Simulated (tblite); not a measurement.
Geometry relaxation, with input and output: C$_{5}$H$_{17}$BOSi (part 1 of 4)

- system: C$_{5}$H$_{17}$BOSi, SMILES CCC[O+](C)[BH2-]C[SiH3]
- method: GFN2-xTB geometry optimisation, gas phase (tblite 0.8.0)

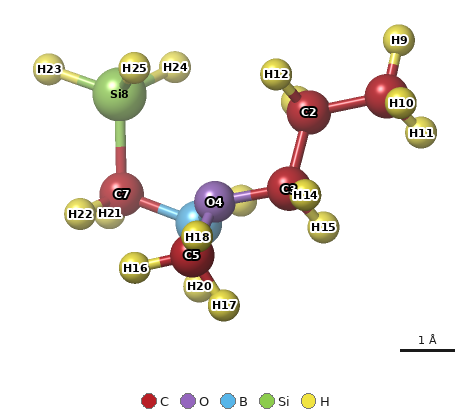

Figure 1. The input geometry (ball-and-stick view, seen at a tilt; atoms are numbered from 1 in the order of the input).

The input
```
{"job": {"kind": "relax", "xc": "GFN2-xTB", "basis": "xTB"}, "charge": 0, "multiplicity": 1}
C     -2.994600    -0.796900     0.983400
C     -1.510500    -0.534200     0.827600
C     -1.215900     0.597200    -0.152200
O      0.181500     0.869400    -0.238800
C      0.388800     2.222100    -0.588400
B      0.847500    -0.042300    -1.248300
C      2.348600    -0.392700    -0.776700
Si     2.342000    -1.354400     0.836900
H     -3.164900    -1.626400     1.704900
H     -3.519500     0.113600     1.370600
H     -3.446000    -1.081200     0.003300
H     -1.087800    -0.274200     1.832100
H     -1.024800    -1.476100     0.508800
H     -1.778600     1.486800     0.228700
H     -1.679300     0.377700    -1.149800
H      1.470900     2.456100    -0.692200
H     -0.134500     2.498100    -1.539300
H      0.027200     2.889200     0.214500
H      0.265700    -1.070200    -1.383400
H      0.902800     0.458100    -2.326800
H      2.837000    -1.005300    -1.549400
H      2.934400     0.536900    -0.631100
H      3.723100    -1.677600     1.228800
H      1.561500    -2.607600     0.654200
H      1.714500    -0.541800     1.891600
```

The first line tells a small driver script what to run in tblite; the rest is the geometry in Å.

Run on 1 CPU thread, shared host.

Run as:
```bash
OMP_NUM_THREADS=1 python <driver script> task.json out
```

Log
```
step      E/eV     max force
  0    -717.59301    2.376
  1    -717.80166    1.419
  2    -717.91015    0.544
  3    -717.94223    0.336
  4    -717.96763    0.295
  5    -717.98085    0.278
  6    -717.99023    0.219
  7    -717.99746    0.182
  8    -718.00380    0.177
  9    -718.00841    0.137
 10    -718.01141    0.129
 11    -718.01337    0.106
 12    -718.01499    0.096
 13    -718.01652    0.072
 14    -718.01800    0.085
 15    -718.01949    0.089
 16    -718.02098    0.080
 17    -718.02239    0.077
 18    -718.02358    0.078
 19    -718.02454    0.075
 20    -718.02544    0.076
 21    -718.02639    0.080
 22    -718.02728    0.069
 23    -718.02794    0.046
 24    -718.02837    0.040
 25    -718.02871    0.034
 26    -718.02905    0.046
 27    -718.02940    0.042
 28    -718.02973    0.050
 29    -718.03008    0.056
 30    -718.03053    0.052
 31    -718.03104    0.053
 32    -718.03148    0.046
 33    -718.03179    0.042
 34    -718.03204    0.051
 35    -718.03238    0.054
 36    -718.03282    0.056
 37    -718.03330    0.052
 38    -718.03369    0.036
 39    -718.03399    0.040
 40    -718.03428    0.045
 41    -718.03462    0.044
 42    -718.03501    0.041
 43    -718.03540    0.035
 44    -718.03579    0.043
 45    -718.03622    0.044
 46    -718.03675    0.052
 47    -718.03743    0.066
 48    -718.03824    0.061
 49    -718.03910    0.060
 50    -718.03995    0.070
 51    -718.04075    0.066
 52    -718.04146    0.052
 53    -718.04209    0.048
 54    -718.04266    0.050
 55    -718.04324    0.067
 56    -718.04391    0.078
 57    -718.04464    0.072
 58    -718.04535    0.057
 59    -718.04599    0.048
 60    -718.04658    0.057
 61    -718.04718    0.051
 62    -718.04783    0.082
 63    -718.04851    0.098
 64    -718.04902    0.060
 65    -718.04960    0.063
 66    -718.05003    0.042
 67    -718.05066    0.058
 68    -718.05105    0.061
 69    -718.05165    0.056
 70    -718.05202    0.055
 71    -718.05239    0.046
 72    -718.05278    0.051
 73    -718.05328    0.050
 74    -718.05377    0.042
 75    -718.05415    0.045
 76    -718.05443    0.045
 77    -718.05467    0.036
 78    -718.05490    0.035
 79    -718.05517    0.039
 80    -718.05550    0.038
 81    -718.05584    0.037
 82    -718.05614    0.033
 83    -718.05640    0.033
 84    -718.05667    0.035
 85    -718.05704    0.052
 86    -718.05754    0.056
 87    -718.05821    0.045
 88    -718.05890    0.057
 89    -718.05965    0.069
 90    -718.06063    0.083
 91    -718.06178    0.090
 92    -718.06273    0.084
 93    -718.06388    0.089
 94    -718.06505    0.076
 95    -718.06728    0.090
 96    -718.06820    0.063
 97    -718.06893    0.055
 98    -718.06931    0.035
 99    -718.06968    0.043
100    -718.07003    0.038
101    -718.07026    0.032
102    -718.07054    0.035
103    -718.07087    0.037
104    -718.07117    0.042
105    -718.07139    0.034
106    -718.07155    0.026
107    -718.07168    0.020
108    -718.07176    0.019
109    -718.07183    0.020
110    -718.07190    0.017
111    -718.07197    0.018
112    -718.07204    0.023
113    -718.07208    0.017
114    -718.07211    0.013
115    -718.07214    0.010
116    -718.07216    0.011
117    -718.07219    0.013
118    -718.07220    0.008
```

Trajectory as extended XYZ (Å, eV, eV/Å), 33 of the 119 frames kept, from step=0 to step=118
```
25
Properties=species:S:1:pos:R:3:forces:R:3 step=0 energy=-717.59301
C    -2.9946   -0.7969    0.9834   -0.9300   0.0620   0.0300
C    -1.5105   -0.5342    0.8276    0.6850  -0.5250   0.6860
C    -1.2159    0.5972   -0.1522   -1.3010   0.2460   0.1190
O     0.1815    0.8694   -0.2388   -0.9890   0.9020   0.2730
C     0.3888    2.2221   -0.5884    0.2730   1.0910  -0.0800
B     0.8475   -0.0423   -1.2483    0.9730  -1.3910  -1.6630
C     2.3486   -0.3927   -0.7767    0.4400   0.2610   0.4660
Si    2.3420   -1.3544    0.8369    0.0220  -0.3110  -0.0820
H    -3.1649   -1.6264    1.7049    0.0990   0.6130  -0.5550
H    -3.5195    0.1136    1.3706    0.3490  -0.7780  -0.3570
H    -3.4460   -1.0812    0.0033    0.2760   0.2300   0.7900
H    -1.0878   -0.2742    1.8321   -0.1950  -0.1260  -0.7680
H    -1.0248   -1.4761    0.5088   -0.0660   0.5530   0.0320
H    -1.7786    1.4868    0.2287    0.5710  -0.2460  -0.1310
H    -1.6793    0.3777   -1.1498    0.6170   0.0190   0.4990
H     1.4709    2.4561   -0.6922   -0.6250  -0.5560  -0.0880
H    -0.1345    2.4981   -1.5393    0.4340  -0.2840   0.5870
H     0.0272    2.8892    0.2145   -0.0910  -0.2640  -0.1300
H     0.2657   -1.0702   -1.3834   -0.4140  -0.0930   0.2680
H     0.9028    0.4581   -2.3268   -0.2620   0.5170  -0.2570
H     2.8370   -1.0053   -1.5494   -0.0360   0.4000   0.2230
H     2.9344    0.5369   -0.6311    0.0200  -0.4540  -0.2500
H     3.7231   -1.6776    1.2288   -0.0810  -0.0470   0.1090
H     1.5615   -2.6076    0.6542    0.2120   0.2430   0.1830
H     1.7145   -0.5418    1.8916    0.0200  -0.0600   0.0990
25
Properties=species:S:1:pos:R:3:forces:R:3 step=4 energy=-717.96763
C    -3.0012   -0.7961    0.9858   -0.0810  -0.0260   0.0240
C    -1.5125   -0.5439    0.8403    0.1420   0.0950  -0.0050
C    -1.2593    0.6020   -0.1327    0.0720   0.1610  -0.0520
O     0.1342    0.9043   -0.2365    0.1480  -0.1780  -0.0100
C     0.3791    2.2565   -0.5790   -0.0640  -0.0980   0.0420
B     0.9001   -0.1140   -1.3442   -0.1920   0.0730  -0.0800
C     2.3638   -0.3913   -0.7585   -0.0090   0.0200  -0.1360
Si    2.3460   -1.3648    0.8439    0.0360   0.0650   0.0380
H    -3.1689   -1.6049    1.6845   -0.0540  -0.1230   0.1040
H    -3.5122    0.0861    1.3562   -0.0590   0.1040   0.0370
H    -3.4392   -1.0713    0.0338   -0.0520  -0.0290  -0.1240
H    -1.0871   -0.2771    1.8067    0.0580   0.0080   0.0700
H    -1.0167   -1.4513    0.5023    0.0690   0.0510  -0.0980
H    -1.7658    1.4977    0.2357   -0.1280   0.0930   0.0810
H    -1.6483    0.3699   -1.1296   -0.0680  -0.0530  -0.0050
H     1.4510    2.4117   -0.6994   -0.0640  -0.2020   0.0670
H    -0.1136    2.4966   -1.5222   -0.0450   0.1680  -0.0650
H     0.0119    2.8976    0.2222   -0.0620   0.1400   0.0480
H     0.2284   -1.0903   -1.3687   -0.0380  -0.0340  -0.0880
H     0.8830    0.5011   -2.3619   -0.0500   0.0260  -0.1440
H     2.8510   -0.9797   -1.5330    0.2860  -0.0710   0.0150
H     2.9512    0.5215   -0.6471    0.0660   0.0020  -0.0160
H     3.7197   -1.6851    1.2416    0.0400  -0.0690   0.1070
H     1.5751   -2.5985    0.6706    0.0290  -0.0690   0.0970
H     1.7194   -0.5526    1.8983    0.0200  -0.0510   0.0930
25
Properties=species:S:1:pos:R:3:forces:R:3 step=7 energy=-717.99746
C    -3.0041   -0.7983    0.9881   -0.0140   0.0040   0.0040
C    -1.5081   -0.5360    0.8406   -0.0600  -0.0210   0.0550
C    -1.2608    0.6149   -0.1304   -0.0850  -0.0600   0.0300
O     0.1345    0.8980   -0.2399   -0.1140   0.1000  -0.0420
C     0.3685    2.2535   -0.5721    0.0350   0.0490  -0.0480
B     0.8941   -0.1207   -1.3731   -0.0040   0.0810   0.0610
C     2.3654   -0.3920   -0.7706    0.0240  -0.0310  -0.0740
Si    2.3509   -1.3599    0.8475    0.0060   0.0150  -0.0840
H    -3.1760   -1.6120    1.6900    0.0100   0.0520  -0.0450
H    -3.5172    0.0900    1.3567    0.0200  -0.0580  -0.0060
H    -3.4427   -1.0718    0.0292    0.0360   0.0060   0.0540
H    -1.0792   -0.2764    1.8101    0.0060  -0.0050  -0.0060
H    -1.0064   -1.4382    0.4893    0.0070   0.1010  -0.0360
H    -1.7761    1.5108    0.2454    0.0440  -0.0660  -0.0550
H    -1.6497    0.3636   -1.1249   -0.0840   0.0670   0.0490
H     1.4420    2.3794   -0.6928    0.0140  -0.0200   0.0790
H    -0.1134    2.5147   -1.5228   -0.0100   0.0290   0.1060
H     0.0026    2.9121    0.2271    0.0500  -0.1170  -0.0910
H     0.2156   -1.0985   -1.3778    0.0600   0.0790  -0.1530
H     0.8715    0.5126   -2.3867   -0.0490  -0.1070  -0.0020
H     2.8873   -0.9814   -1.5260    0.1240  -0.0540   0.0320
H     2.9618    0.5189   -0.6531   -0.0790  -0.0200  -0.0230
H     3.7225   -1.6948    1.2574   -0.0240  -0.0160   0.0530
H     1.5829   -2.6032    0.6866    0.0610   0.0100   0.0790
H     1.7233   -0.5612    1.9112    0.0250  -0.0190   0.0630
25
Properties=species:S:1:pos:R:3:forces:R:3 step=11 energy=-718.01337
C    -3.0048   -0.7990    0.9903    0.0060  -0.0030   0.0090
C    -1.5120   -0.5325    0.8460    0.0320   0.0190  -0.0290
C    -1.2722    0.6156   -0.1266   -0.0020   0.0430  -0.0370
O     0.1214    0.9005   -0.2490    0.0310  -0.0620  -0.0280
C     0.3679    2.2537   -0.5738    0.0140  -0.0260   0.0150
B     0.8921   -0.1146   -1.3809    0.0450  -0.0640  -0.0490
C     2.3694   -0.3981   -0.7852    0.0030  -0.0040   0.0480
Si    2.3547   -1.3542    0.8421    0.0020  -0.0050   0.0490
H    -3.1789   -1.6111    1.6889    0.0070  -0.0270   0.0240
H    -3.5192    0.0861    1.3579   -0.0160   0.0110   0.0190
H    -3.4398   -1.0721    0.0322    0.0080  -0.0090  -0.0140
H    -1.0750   -0.2766    1.8125   -0.0210   0.0040   0.0050
H    -0.9995   -1.4185    0.4768   -0.0010  -0.0350   0.0030
H    -1.7790    1.5124    0.2448   -0.0330   0.0490   0.0230
H    -1.6690    0.3695   -1.1170   -0.1050   0.0040  -0.0140
H     1.4439    2.3611   -0.6778    0.0260   0.0380  -0.0020
H    -0.1162    2.5318   -1.5144    0.0250   0.0160  -0.0400
H     0.0039    2.9065    0.2235    0.0140  -0.0060   0.0750
H     0.2172   -1.0905   -1.4079   -0.0090  -0.0070  -0.0500
H     0.8579    0.5035   -2.4010    0.0150   0.0110  -0.0010
H     2.9238   -0.9901   -1.5182   -0.0480   0.0100   0.0000
H     2.9550    0.5171   -0.6609   -0.0270   0.0340  -0.0170
H     3.7184   -1.7012    1.2735   -0.0180   0.0240   0.0020
H     1.5971   -2.6048    0.7085    0.0170  -0.0090   0.0290
H     1.7319   -0.5704    1.9249    0.0350  -0.0040  -0.0200
25
Properties=species:S:1:pos:R:3:forces:R:3 step=15 energy=-718.01949
C    -3.0037   -0.8002    0.9931   -0.0080  -0.0100  -0.0070
C    -1.5111   -0.5284    0.8430   -0.0360  -0.0070   0.0060
C    -1.2804    0.6224   -0.1314   -0.0130  -0.0230   0.0150
O     0.1164    0.8944   -0.2621   -0.0400   0.0330  -0.0350
C     0.3718    2.2510   -0.5718    0.0050   0.0090   0.0040
B     0.9003   -0.1259   -1.3961   -0.0800   0.0280  -0.0020
C     2.3709   -0.4012   -0.7824   -0.0460   0.0190  -0.0350
Si    2.3568   -1.3535    0.8475    0.0030   0.0020  -0.0220
H    -3.1767   -1.6144    1.6915    0.0290   0.0060  -0.0080
H    -3.5222    0.0835    1.3622    0.0130  -0.0230  -0.0010
H    -3.4358   -1.0739    0.0332   -0.0130  -0.0070   0.0100
H    -1.0779   -0.2752    1.8123    0.0100   0.0220  -0.0300
H    -0.9977   -1.4152    0.4725   -0.0170   0.0220   0.0090
H    -1.7836    1.5217    0.2480    0.0470  -0.0210  -0.0060
H    -1.7019    0.3758   -1.1143    0.0090   0.0340   0.0210
H     1.4493    2.3619   -0.6712   -0.0170  -0.0110   0.0010
H    -0.1079    2.5414   -1.5139    0.0460   0.0050   0.0470
H     0.0100    2.8967    0.2360    0.0190  -0.0510  -0.0100
H     0.2157   -1.0917   -1.4349   -0.0070  -0.0710  -0.0110
H     0.8582    0.5020   -2.4085    0.0820   0.0190  -0.0290
H     2.9285   -0.9916   -1.5136   -0.0120  -0.0040   0.0060
H     2.9443    0.5234   -0.6679   -0.0050  -0.0100   0.0220
H     3.7155   -1.6981    1.2822    0.0650   0.0110   0.0080
H     1.6074   -2.6084    0.7260   -0.0130  -0.0260   0.0070
H     1.7427   -0.5725    1.9296   -0.0220   0.0550   0.0400
25
Properties=species:S:1:pos:R:3:forces:R:3 step=18 energy=-718.02358
C    -3.0048   -0.8029    0.9942    0.0250  -0.0010  -0.0050
C    -1.5137   -0.5255    0.8406   -0.0210  -0.0020   0.0010
C    -1.2869    0.6259   -0.1347   -0.0170  -0.0320   0.0220
O     0.1101    0.8908   -0.2773   -0.0280  -0.0410  -0.0090
C     0.3759    2.2483   -0.5693    0.0010  -0.0260   0.0000
B     0.8931   -0.1301   -1.4072    0.0010   0.0130   0.0030
C     2.3639   -0.4007   -0.7840   -0.0390  -0.0340   0.0260
Si    2.3586   -1.3523    0.8503    0.0010   0.0200   0.0270
H    -3.1701   -1.6177    1.6938    0.0130   0.0060  -0.0190
H    -3.5232    0.0794    1.3660   -0.0060  -0.0220  -0.0050
H    -3.4357   -1.0770    0.0340   -0.0290  -0.0100   0.0240
H    -1.0787   -0.2702    1.8082    0.0130   0.0210  -0.0180
H    -0.9991   -1.4116    0.4709   -0.0060   0.0210  -0.0050
H    -1.7809    1.5268    0.2506    0.0370   0.0020   0.0160
H    -1.7267    0.3855   -1.1105    0.0480   0.0170  -0.0120
H     1.4516    2.3618   -0.6662    0.0550  -0.0540   0.0140
H    -0.0948    2.5503   -1.5089   -0.0260   0.0480  -0.0210
H     0.0175    2.8823    0.2461   -0.0190   0.0060   0.0220
H     0.2142   -1.1033   -1.4567    0.0090   0.0240   0.0000
H     0.8729    0.5036   -2.4176    0.0300  -0.0080  -0.0180
H     2.9274   -0.9932   -1.5099   -0.0240   0.0180   0.0020
H     2.9347    0.5269   -0.6692   -0.0260  -0.0430   0.0130
H     3.7231   -1.6928    1.2887   -0.0180   0.0340  -0.0310
H     1.6130   -2.6149    0.7398    0.0180   0.0420   0.0060
H     1.7479   -0.5651    1.9376    0.0090   0.0000  -0.0340
25
Properties=species:S:1:pos:R:3:forces:R:3 step=22 energy=-718.02728
C    -3.0044   -0.8060    0.9948   -0.0260  -0.0060   0.0110
C    -1.5173   -0.5228    0.8382    0.0280   0.0070  -0.0190
C    -1.2940    0.6266   -0.1366    0.0320   0.0430  -0.0400
O     0.1026    0.8821   -0.2928    0.0390   0.0390   0.0050
C     0.3802    2.2420   -0.5675    0.0070   0.0120   0.0000
B     0.8872   -0.1317   -1.4169    0.0260  -0.0090  -0.0050
C     2.3505   -0.4065   -0.7803    0.0230   0.0070  -0.0090
Si    2.3601   -1.3476    0.8569   -0.0100  -0.0010  -0.0130
H    -3.1613   -1.6217    1.6934   -0.0040  -0.0260   0.0200
H    -3.5263    0.0720    1.3691   -0.0180   0.0080   0.0120
H    -3.4425   -1.0826    0.0390   -0.0040  -0.0090  -0.0030
H    -1.0768   -0.2611    1.8015   -0.0070  -0.0050   0.0040
H    -1.0008   -1.4059    0.4675    0.0170  -0.0200  -0.0140
H    -1.7710    1.5320    0.2576   -0.0100   0.0040   0.0080
H    -1.7393    0.3968   -1.1112   -0.0060  -0.0080  -0.0220
H     1.4601    2.3466   -0.6579   -0.0430  -0.0520   0.0140
H    -0.0866    2.5673   -1.5046    0.0180  -0.0140   0.0440
H     0.0218    2.8678    0.2571    0.0220  -0.0250  -0.0220
H     0.2135   -1.1074   -1.4765   -0.0300   0.0360  -0.0080
H     0.8928    0.5024   -2.4288   -0.0160  -0.0170   0.0120
H     2.9195   -0.9920   -1.5063   -0.0160  -0.0300  -0.0080
H     2.9196    0.5208   -0.6660   -0.0050   0.0140   0.0220
H     3.7272   -1.6792    1.2869    0.0120   0.0290  -0.0170
H     1.6212   -2.6116    0.7537   -0.0110  -0.0020   0.0130
H     1.7530   -0.5562    1.9386   -0.0160   0.0270   0.0140
```

Cost: the GFN2-xTB geometry optimisation behind this (25 atoms in its input) took 1.8 s of wall time on one thread of Arm Neoverse N1, with a peak memory of 0.18 GiB. The machine was shared, so the time is rough.
